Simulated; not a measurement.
**Molecular dynamics, with input and output: BNH3Cl (part 1 of 3)**

BNH3Cl, computed with RKS PBE-D4/6-31G*.

It belongs to a series of runs on one base structure; here: dynamics from the highest image of the converged band.

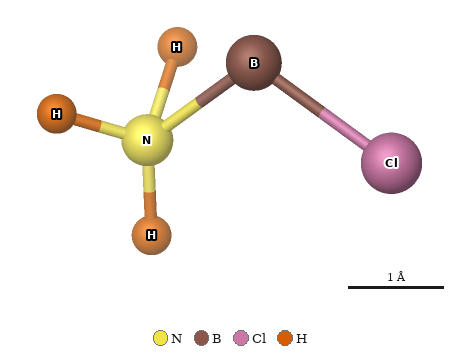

Fig. 1: The structure as given in the input (ball-and-stick view, seen at a tilt).

### Input
```yaml
crystal:
  periodic: [false, false, false]
  atoms:
    - { symbol: "N", position_ang: [-0.253783, -0.18015, -0.463589] }
    - { symbol: B, position_ang: [0.940095, 0.023148, 0.503173] }
    - { symbol: Cl, position_ang: [0.542714, 1.419106, 1.562919] }
    - { symbol: H, position_ang: [-0.003676, -0.605621, -1.365071] }
    - { symbol: H, position_ang: [-1.136777, 0.396994, -0.526801] }
    - { symbol: H, position_ang: [-0.046372, -1.117477, 0.243271] }
basis:
  gaussian: { orbitals: "6-31G*" }
hamiltonian:
  xc: pbe
  dispersion: d4
md:
  timestep: 0.5
  n_steps: 200
  ensemble: nve
  temperature: 100.0
  initial_velocities: maxwell_boltzmann
  seed: 6223
```

Launched with:
```bash
dft run input.yaml --threads 1 --pin off --max-ram 2048MiB --backend cpu --events-out ev --progress --plain --runs-dir out
```

### Log
```
Engine: dft, aarch64-unknown-linux-gnu
Functional definition: PBE
  parameter kappa = 0.804
  parameter beta = 0.06672455060314922
  exchange = pbe_x(kappa = kappa, mu = beta*pi^2/3)
  correlation = pbe_c(beta = beta)
684 factors; their error is unknown
mean field evaluation 1: about -14722.6135 eV, gradient 4.5e1 eV
mean field evaluation 2: about -14714.6361 eV, gradient 7.4e1 eV
mean field evaluation 4: about -14726.7709 eV, gradient 4.8e0 eV
mean field evaluation 8: about -14726.8656 eV, gradient 1.4e-1 eV
mean field evaluation 16: about -14726.8268 eV, gradient 9.1e-5 eV
mean field -14726.82681065 eV, -541.2009030896 hartree, gradient 1.8e-5 eV, S^2 0.000000; 0 other end points of the search recorded, 0 dependent functions left out
the calculation of the forces begins
reference -14726.82683308 eV, -541.2009039141 hartree; 16, 16 occupied and 39, 39 virtual orbitals, 684 factors
md step     0: t =     0.00 fs  T =   100.0 K  F+E_penalty+E_count = -14726.91860055 eV  E_kin = 0.051704 eV  conserved = -14726.86689655 eV  (27 SCF iters)
these checks for a lower state are left out or cut short: starts, cluster_reference, orbital_swaps, neighbouring_geometries, increment
684 factors; their error is unknown
mean field -14726.82583626 eV, -541.2008672813 hartree, gradient 8.8e-6 eV, S^2 0.000000; 0 other end points of the search recorded, 0 dependent functions left out
the calculation of the forces begins
reference -14726.82585870 eV, -541.2008681062 hartree; 16, 16 occupied and 39, 39 virtual orbitals, 684 factors
md step     1: t =     0.50 fs  T =    98.1 K  F+E_penalty+E_count = -14726.91760937 eV  E_kin = 0.050730 eV  conserved = -14726.86687931 eV  (32 SCF iters)
[... from here on the SCF iterations and repeated set-up lines of each step are left out, up to the last step ...]
md step     2: t =     1.00 fs  T =    93.1 K  F+E_penalty+E_count = -14726.91500068 eV  E_kin = 0.048158 eV  conserved = -14726.86684273 eV  (33 SCF iters)
md step     3: t =     1.50 fs  T =    86.1 K  F+E_penalty+E_count = -14726.91133640 eV  E_kin = 0.044536 eV  conserved = -14726.86680007 eV  (31 SCF iters)
md step     4: t =     2.00 fs  T =    78.4 K  F+E_penalty+E_count = -14726.90727992 eV  E_kin = 0.040515 eV  conserved = -14726.86676466 eV  (32 SCF iters)
md step     5: t =     2.50 fs  T =    70.9 K  F+E_penalty+E_count = -14726.90338615 eV  E_kin = 0.036640 eV  conserved = -14726.86674572 eV  (33 SCF iters)
md step     6: t =     3.00 fs  T =    64.2 K  F+E_penalty+E_count = -14726.89995444 eV  E_kin = 0.033208 eV  conserved = -14726.86674608 eV  (34 SCF iters)
md step     7: t =     3.50 fs  T =    58.4 K  F+E_penalty+E_count = -14726.89698265 eV  E_kin = 0.030221 eV  conserved = -14726.86676180 eV  (33 SCF iters)
md step     8: t =     4.00 fs  T =    53.1 K  F+E_penalty+E_count = -14726.89422931 eV  E_kin = 0.027446 eV  conserved = -14726.86678344 eV  (34 SCF iters)
md step     9: t =     4.50 fs  T =    47.5 K  F+E_penalty+E_count = -14726.89136319 eV  E_kin = 0.024564 eV  conserved = -14726.86679892 eV  (34 SCF iters)
md step    10: t =     5.00 fs  T =    41.3 K  F+E_penalty+E_count = -14726.88815281 eV  E_kin = 0.021355 eV  conserved = -14726.86679779 eV  (34 SCF iters)
md step    11: t =     5.50 fs  T =    34.5 K  F+E_penalty+E_count = -14726.88462815 eV  E_kin = 0.017852 eV  conserved = -14726.86677587 eV  (34 SCF iters)
md step    12: t =     6.00 fs  T =    27.9 K  F+E_penalty+E_count = -14726.88114184 eV  E_kin = 0.014403 eV  conserved = -14726.86673843 eV  (34 SCF iters)
md step    13: t =     6.50 fs  T =    22.4 K  F+E_penalty+E_count = -14726.87828323 eV  E_kin = 0.011584 eV  conserved = -14726.86669943 eV  (33 SCF iters)
md step    14: t =     7.00 fs  T =    19.3 K  F+E_penalty+E_count = -14726.87666046 eV  E_kin = 0.009985 eV  conserved = -14726.86667584 eV  (34 SCF iters)
md step    15: t =     7.50 fs  T =    19.3 K  F+E_penalty+E_count = -14726.87663912 eV  E_kin = 0.009960 eV  conserved = -14726.86667919 eV  (32 SCF iters)
md step    16: t =     8.00 fs  T =    22.2 K  F+E_penalty+E_count = -14726.87816594 eV  E_kin = 0.011457 eV  conserved = -14726.86670924 eV  (29 SCF iters)
md step    17: t =     8.50 fs  T =    27.1 K  F+E_penalty+E_count = -14726.88077270 eV  E_kin = 0.014019 eV  conserved = -14726.86675398 eV  (34 SCF iters)
md step    18: t =     9.00 fs  T =    32.8 K  F+E_penalty+E_count = -14726.88376100 eV  E_kin = 0.016965 eV  conserved = -14726.86679573 eV  (33 SCF iters)
md step    19: t =     9.50 fs  T =    38.0 K  F+E_penalty+E_count = -14726.88647348 eV  E_kin = 0.019653 eV  conserved = -14726.86681999 eV  (33 SCF iters)
md step    20: t =    10.00 fs  T =    42.0 K  F+E_penalty+E_count = -14726.88852073 eV  E_kin = 0.021700 eV  conserved = -14726.86682111 eV  (33 SCF iters)
md step    21: t =    10.50 fs  T =    44.6 K  F+E_penalty+E_count = -14726.88987319 eV  E_kin = 0.023070 eV  conserved = -14726.86680321 eV  (34 SCF iters)
md step    22: t =    11.00 fs  T =    46.5 K  F+E_penalty+E_count = -14726.89080048 eV  E_kin = 0.024024 eV  conserved = -14726.86677696 eV  (32 SCF iters)
md step    23: t =    11.50 fs  T =    48.3 K  F+E_penalty+E_count = -14726.89170554 eV  E_kin = 0.024950 eV  conserved = -14726.86675509 eV  (33 SCF iters)
md step    24: t =    12.00 fs  T =    50.6 K  F+E_penalty+E_count = -14726.89292675 eV  E_kin = 0.026179 eV  conserved = -14726.86674759 eV  (33 SCF iters)
md step    25: t =    12.50 fs  T =    53.8 K  F+E_penalty+E_count = -14726.89458010 eV  E_kin = 0.027821 eV  conserved = -14726.86675881 eV  (33 SCF iters)
md step    26: t =    13.00 fs  T =    57.5 K  F+E_penalty+E_count = -14726.89649048 eV  E_kin = 0.029704 eV  conserved = -14726.86678609 eV  (33 SCF iters)
md step    27: t =    13.50 fs  T =    60.8 K  F+E_penalty+E_count = -14726.89823360 eV  E_kin = 0.031413 eV  conserved = -14726.86682039 eV  (32 SCF iters)
md step    28: t =    14.00 fs  T =    62.7 K  F+E_penalty+E_count = -14726.89927989 eV  E_kin = 0.032431 eV  conserved = -14726.86684867 eV  (33 SCF iters)
md step    29: t =    14.50 fs  T =    62.6 K  F+E_penalty+E_count = -14726.89919963 eV  E_kin = 0.032341 eV  conserved = -14726.86685825 eV  (32 SCF iters)
md step    30: t =    15.00 fs  T =    60.0 K  F+E_penalty+E_count = -14726.89785926 eV  E_kin = 0.031017 eV  conserved = -14726.86684221 eV  (32 SCF iters)
md step    31: t =    15.50 fs  T =    55.5 K  F+E_penalty+E_count = -14726.89552466 eV  E_kin = 0.028721 eV  conserved = -14726.86680369 eV  (32 SCF iters)
md step    32: t =    16.00 fs  T =    50.4 K  F+E_penalty+E_count = -14726.89280707 eV  E_kin = 0.026051 eV  conserved = -14726.86675635 eV  (33 SCF iters)
md step    33: t =    16.50 fs  T =    45.9 K  F+E_penalty+E_count = -14726.89044910 eV  E_kin = 0.023730 eV  conserved = -14726.86671908 eV  (34 SCF iters)
md step    34: t =    17.00 fs  T =    43.2 K  F+E_penalty+E_count = -14726.88903335 eV  E_kin = 0.022326 eV  conserved = -14726.86670687 eV  (28 SCF iters)
md step    35: t =    17.50 fs  T =    42.6 K  F+E_penalty+E_count = -14726.88875314 eV  E_kin = 0.022030 eV  conserved = -14726.86672281 eV  (34 SCF iters)
md step    36: t =    18.00 fs  T =    43.7 K  F+E_penalty+E_count = -14726.88936500 eV  E_kin = 0.022608 eV  conserved = -14726.86675671 eV  (34 SCF iters)
md step    37: t =    18.50 fs  T =    45.6 K  F+E_penalty+E_count = -14726.89034506 eV  E_kin = 0.023554 eV  conserved = -14726.86679091 eV  (34 SCF iters)
md step    38: t =    19.00 fs  T =    47.1 K  F+E_penalty+E_count = -14726.89116089 eV  E_kin = 0.024351 eV  conserved = -14726.86680951 eV  (32 SCF iters)
md step    39: t =    19.50 fs  T =    47.8 K  F+E_penalty+E_count = -14726.89151834 eV  E_kin = 0.024713 eV  conserved = -14726.86680549 eV  (32 SCF iters)
md step    40: t =    20.00 fs  T =    47.8 K  F+E_penalty+E_count = -14726.89147398 eV  E_kin = 0.024692 eV  conserved = -14726.86678236 eV  (33 SCF iters)
md step    41: t =    20.50 fs  T =    47.6 K  F+E_penalty+E_count = -14726.89138458 eV  E_kin = 0.024633 eV  conserved = -14726.86675113 eV  (33 SCF iters)
md step    42: t =    21.00 fs  T =    48.4 K  F+E_penalty+E_count = -14726.89173735 eV  E_kin = 0.025012 eV  conserved = -14726.86672512 eV  (33 SCF iters)
md step    43: t =    21.50 fs  T =    50.7 K  F+E_penalty+E_count = -14726.89294043 eV  E_kin = 0.026225 eV  conserved = -14726.86671521 eV  (32 SCF iters)
md step    44: t =    22.00 fs  T =    55.0 K  F+E_penalty+E_count = -14726.89515055 eV  E_kin = 0.028424 eV  conserved = -14726.86672644 eV  (33 SCF iters)
md step    45: t =    22.50 fs  T =    60.8 K  F+E_penalty+E_count = -14726.89819288 eV  E_kin = 0.031436 eV  conserved = -14726.86675651 eV  (32 SCF iters)
md step    46: t =    23.00 fs  T =    67.3 K  F+E_penalty+E_count = -14726.90159810 eV  E_kin = 0.034802 eV  conserved = -14726.86679613 eV  (33 SCF iters)
md step    47: t =    23.50 fs  T =    73.3 K  F+E_penalty+E_count = -14726.90475052 eV  E_kin = 0.037919 eV  conserved = -14726.86683137 eV  (32 SCF iters)
md step    48: t =    24.00 fs  T =    77.9 K  F+E_penalty+E_count = -14726.90710823 eV  E_kin = 0.040260 eV  conserved = -14726.86684792 eV  (32 SCF iters)
md step    49: t =    24.50 fs  T =    80.4 K  F+E_penalty+E_count = -14726.90842607 eV  E_kin = 0.041589 eV  conserved = -14726.86683671 eV  (32 SCF iters)
md step    50: t =    25.00 fs  T =    81.4 K  F+E_penalty+E_count = -14726.90889443 eV  E_kin = 0.042096 eV  conserved = -14726.86679854 eV  (33 SCF iters)
md step    51: t =    25.50 fs  T =    82.0 K  F+E_penalty+E_count = -14726.90912263 eV  E_kin = 0.042377 eV  conserved = -14726.86674530 eV  (31 SCF iters)
md step    52: t =    26.00 fs  T =    83.7 K  F+E_penalty+E_count = -14726.90995254 eV  E_kin = 0.043257 eV  conserved = -14726.86669544 eV  (29 SCF iters)
md step    53: t =    26.50 fs  T =    88.0 K  F+E_penalty+E_count = -14726.91217343 eV  E_kin = 0.045508 eV  conserved = -14726.86666518 eV  (31 SCF iters)
md step    54: t =    27.00 fs  T =    96.0 K  F+E_penalty+E_count = -14726.91627333 eV  E_kin = 0.049613 eV  conserved = -14726.86666033 eV  (31 SCF iters)
md step    55: t =    27.50 fs  T =   107.7 K  F+E_penalty+E_count = -14726.92235131 eV  E_kin = 0.055678 eV  conserved = -14726.86667345 eV  (30 SCF iters)
md step    56: t =    28.00 fs  T =   122.9 K  F+E_penalty+E_count = -14726.93022964 eV  E_kin = 0.063540 eV  conserved = -14726.86668933 eV  (30 SCF iters)
md step    57: t =    28.50 fs  T =   141.2 K  F+E_penalty+E_count = -14726.93968908 eV  E_kin = 0.072996 eV  conserved = -14726.86669356 eV  (31 SCF iters)
md step    58: t =    29.00 fs  T =   162.5 K  F+E_penalty+E_count = -14726.95069480 eV  E_kin = 0.084015 eV  conserved = -14726.86667968 eV  (31 SCF iters)
md step    59: t =    29.50 fs  T =   187.3 K  F+E_penalty+E_count = -14726.96350259 eV  E_kin = 0.096851 eV  conserved = -14726.86665143 eV  (30 SCF iters)
md step    60: t =    30.00 fs  T =   216.6 K  F+E_penalty+E_count = -14726.97860981 eV  E_kin = 0.111990 eV  conserved = -14726.86661959 eV  (30 SCF iters)
md step    61: t =    30.50 fs  T =   251.4 K  F+E_penalty+E_count = -14726.99659087 eV  E_kin = 0.129994 eV  conserved = -14726.86659717 eV  (30 SCF iters)
md step    62: t =    31.00 fs  T =   292.6 K  F+E_penalty+E_count = -14727.01789102 eV  E_kin = 0.151296 eV  conserved = -14726.86659514 eV  (30 SCF iters, 3 dispersion substeps)
md step    63: t =    31.50 fs  T =   340.5 K  F+E_penalty+E_count = -14727.04265022 eV  E_kin = 0.176031 eV  conserved = -14726.86661934 eV  (30 SCF iters, 3 dispersion substeps)
md step    64: t =    32.00 fs  T =   394.4 K  F+E_penalty+E_count = -14727.07060580 eV  E_kin = 0.203936 eV  conserved = -14726.86666931 eV  (30 SCF iters, 3 dispersion substeps)
md step    65: t =    32.50 fs  T =   453.3 K  F+E_penalty+E_count = -14727.10109141 eV  E_kin = 0.234352 eV  conserved = -14726.86673907 eV  (30 SCF iters, 3 dispersion substeps)
md step    66: t =    33.00 fs  T =   515.1 K  F+E_penalty+E_count = -14727.13312272 eV  E_kin = 0.266303 eV  conserved = -14726.86681962 eV  (31 SCF iters, 3 dispersion substeps)
md step    67: t =    33.50 fs  T =   577.6 K  F+E_penalty+E_count = -14727.16553720 eV  E_kin = 0.298636 eV  conserved = -14726.86690104 eV  (30 SCF iters, 3 dispersion substeps)
md step    68: t =    34.00 fs  T =   638.6 K  F+E_penalty+E_count = -14727.19714831 eV  E_kin = 0.330173 eV  conserved = -14726.86697541 eV  (30 SCF iters, 3 dispersion substeps)
md step    69: t =    34.50 fs  T =   695.9 K  F+E_penalty+E_count = -14727.22687259 eV  E_kin = 0.359834 eV  conserved = -14726.86703868 eV  (30 SCF iters, 3 dispersion substeps)
md step    70: t =    35.00 fs  T =   747.9 K  F+E_penalty+E_count = -14727.25380225 eV  E_kin = 0.386712 eV  conserved = -14726.86709012 eV  (30 SCF iters, 3 dispersion substeps)
md step    71: t =    35.50 fs  T =   793.2 K  F+E_penalty+E_count = -14727.27722263 eV  E_kin = 0.410091 eV  conserved = -14726.86713141 eV  (30 SCF iters, 3 dispersion substeps)
md step    72: t =    36.00 fs  T =   830.6 K  F+E_penalty+E_count = -14727.29659624 eV  E_kin = 0.429433 eV  conserved = -14726.86716315 eV  (28 SCF iters, 3 dispersion substeps)
md step    73: t =    36.50 fs  T =   859.5 K  F+E_penalty+E_count = -14727.31155753 eV  E_kin = 0.444375 eV  conserved = -14726.86718260 eV  (31 SCF iters, 3 dispersion substeps)
md step    74: t =    37.00 fs  T =   879.6 K  F+E_penalty+E_count = -14727.32195404 eV  E_kin = 0.454771 eV  conserved = -14726.86718317 eV  (31 SCF iters, 3 dispersion substeps)
md step    75: t =    37.50 fs  T =   891.2 K  F+E_penalty+E_count = -14727.32793762 eV  E_kin = 0.460780 eV  conserved = -14726.86715799 eV  (30 SCF iters, 3 dispersion substeps)
md step    76: t =    38.00 fs  T =   895.4 K  F+E_penalty+E_count = -14727.33005960 eV  E_kin = 0.462956 eV  conserved = -14726.86710395 eV  (30 SCF iters, 3 dispersion substeps)
md step    77: t =    38.50 fs  T =   894.1 K  F+E_penalty+E_count = -14727.32930342 eV  E_kin = 0.462278 eV  conserved = -14726.86702533 eV  (30 SCF iters, 3 dispersion substeps)
md step    78: t =    39.00 fs  T =   889.8 K  F+E_penalty+E_count = -14727.32700309 eV  E_kin = 0.460068 eV  conserved = -14726.86693483 eV  (30 SCF iters, 3 dispersion substeps)
md step    79: t =    39.50 fs  T =   885.4 K  F+E_penalty+E_count = -14727.32464332 eV  E_kin = 0.457794 eV  conserved = -14726.86684921 eV  (30 SCF iters, 3 dispersion substeps)
md step    80: t =    40.00 fs  T =   883.5 K  F+E_penalty+E_count = -14727.32359344 eV  E_kin = 0.456808 eV  conserved = -14726.86678512 eV  (30 SCF iters, 3 dispersion substeps)
md step    81: t =    40.50 fs  T =   886.0 K  F+E_penalty+E_count = -14727.32484630 eV  E_kin = 0.458092 eV  conserved = -14726.86675463 eV  (30 SCF iters, 3 dispersion substeps)
md step    82: t =    41.00 fs  T =   893.7 K  F+E_penalty+E_count = -14727.32883215 eV  E_kin = 0.462070 eV  conserved = -14726.86676235 eV  (30 SCF iters, 3 dispersion substeps)
md step    83: t =    41.50 fs  T =   906.2 K  F+E_penalty+E_count = -14727.33535107 eV  E_kin = 0.468547 eV  conserved = -14726.86680455 eV  (30 SCF iters, 3 dispersion substeps)
md step    84: t =    42.00 fs  T =   922.1 K  F+E_penalty+E_count = -14727.34363746 eV  E_kin = 0.476766 eV  conserved = -14726.86687099 eV  (30 SCF iters, 3 dispersion substeps)
md step    85: t =    42.50 fs  T =   939.2 K  F+E_penalty+E_count = -14727.35253609 eV  E_kin = 0.485589 eV  conserved = -14726.86694659 eV  (30 SCF iters, 3 dispersion substeps)
md step    86: t =    43.00 fs  T =   954.9 K  F+E_penalty+E_count = -14727.36075027 eV  E_kin = 0.493735 eV  conserved = -14726.86701551 eV  (30 SCF iters, 3 dispersion substeps)
md step    87: t =    43.50 fs  T =   967.1 K  F+E_penalty+E_count = -14727.36709983 eV  E_kin = 0.500034 eV  conserved = -14726.86706544 eV  (30 SCF iters, 3 dispersion substeps)
md step    88: t =    44.00 fs  T =   974.1 K  F+E_penalty+E_count = -14727.37072097 eV  E_kin = 0.503630 eV  conserved = -14726.86709122 eV  (30 SCF iters, 3 dispersion substeps)
md step    89: t =    44.50 fs  T =   974.9 K  F+E_penalty+E_count = -14727.37115060 eV  E_kin = 0.504054 eV  conserved = -14726.86709644 eV  (30 SCF iters, 3 dispersion substeps)
md step    90: t =    45.00 fs  T =   969.3 K  F+E_penalty+E_count = -14727.36827098 eV  E_kin = 0.501179 eV  conserved = -14726.86709168 eV  (30 SCF iters, 3 dispersion substeps)
md step    91: t =    45.50 fs  T =   957.5 K  F+E_penalty+E_count = -14727.36214487 eV  E_kin = 0.495056 eV  conserved = -14726.86708869 eV  (26 SCF iters, 3 dispersion substeps)
md step    92: t =    46.00 fs  T =   939.5 K  F+E_penalty+E_count = -14727.35282879 eV  E_kin = 0.485735 eV  conserved = -14726.86709331 eV  (30 SCF iters, 3 dispersion substeps)
md step    93: t =    46.50 fs  T =   915.2 K  F+E_penalty+E_count = -14727.34027534 eV  E_kin = 0.473174 eV  conserved = -14726.86710126 eV  (30 SCF iters, 3 dispersion substeps)
md step    94: t =    47.00 fs  T =   884.4 K  F+E_penalty+E_count = -14727.32439427 eV  E_kin = 0.457295 eV  conserved = -14726.86709897 eV  (30 SCF iters, 3 dispersion substeps)
md step    95: t =    47.50 fs  T =   847.5 K  F+E_penalty+E_count = -14727.30525248 eV  E_kin = 0.438181 eV  conserved = -14726.86707141 eV  (30 SCF iters, 3 dispersion substeps)
md step    96: t =    48.00 fs  T =   805.1 K  F+E_penalty+E_count = -14727.28330080 eV  E_kin = 0.416290 eV  conserved = -14726.86701045 eV  (30 SCF iters, 3 dispersion substeps)
md step    97: t =    48.50 fs  T =   759.3 K  F+E_penalty+E_count = -14727.25949733 eV  E_kin = 0.392577 eV  conserved = -14726.86692000 eV  (30 SCF iters, 3 dispersion substeps)
md step    98: t =    49.00 fs  T =   712.6 K  F+E_penalty+E_count = -14727.23525058 eV  E_kin = 0.368436 eV  conserved = -14726.86681463 eV  (30 SCF iters, 3 dispersion substeps)
md step    99: t =    49.50 fs  T =   668.2 K  F+E_penalty+E_count = -14727.21219866 eV  E_kin = 0.345485 eV  conserved = -14726.86671396 eV  (30 SCF iters, 3 dispersion substeps)
md step   100: t =    50.00 fs  T =   629.1 K  F+E_penalty+E_count = -14727.19190732 eV  E_kin = 0.325271 eV  conserved = -14726.86663602 eV  (31 SCF iters, 3 dispersion substeps)
md step   101: t =    50.50 fs  T =   597.6 K  F+E_penalty+E_count = -14727.17558894 eV  E_kin = 0.308997 eV  conserved = -14726.86659234 eV  (30 SCF iters, 3 dispersion substeps)
md step   102: t =    51.00 fs  T =   575.1 K  F+E_penalty+E_count = -14727.16392023 eV  E_kin = 0.297334 eV  conserved = -14726.86658574 eV  (30 SCF iters, 3 dispersion substeps)
md step   103: t =    51.50 fs  T =   561.6 K  F+E_penalty+E_count = -14727.15699464 eV  E_kin = 0.290384 eV  conserved = -14726.86661100 eV  (30 SCF iters, 3 dispersion substeps)
md step   104: t =    52.00 fs  T =   556.5 K  F+E_penalty+E_count = -14727.15440196 eV  E_kin = 0.287744 eV  conserved = -14726.86665773 eV  (30 SCF iters, 3 dispersion substeps)
md step   105: t =    52.50 fs  T =   558.3 K  F+E_penalty+E_count = -14727.15539264 eV  E_kin = 0.288679 eV  conserved = -14726.86671384 eV  (30 SCF iters, 3 dispersion substeps)
md step   106: t =    53.00 fs  T =   565.3 K  F+E_penalty+E_count = -14727.15906710 eV  E_kin = 0.292297 eV  conserved = -14726.86676975 eV  (31 SCF iters, 3 dispersion substeps)
md step   107: t =    53.50 fs  T =   575.8 K  F+E_penalty+E_count = -14727.16452821 eV  E_kin = 0.297707 eV  conserved = -14726.86682072 eV  (31 SCF iters, 3 dispersion substeps)
md step   108: t =    54.00 fs  T =   588.1 K  F+E_penalty+E_count = -14727.17095853 eV  E_kin = 0.304091 eV  conserved = -14726.86686731 eV  (31 SCF iters, 3 dispersion substeps)
```

The PBE-D4/6-31G* dynamics run behind this (6 atoms in its input) took 4.2 min (wall time) on one thread of Arm Neoverse V1, with a peak memory of 0.095 GiB. The host was shared, and the program was a development build.
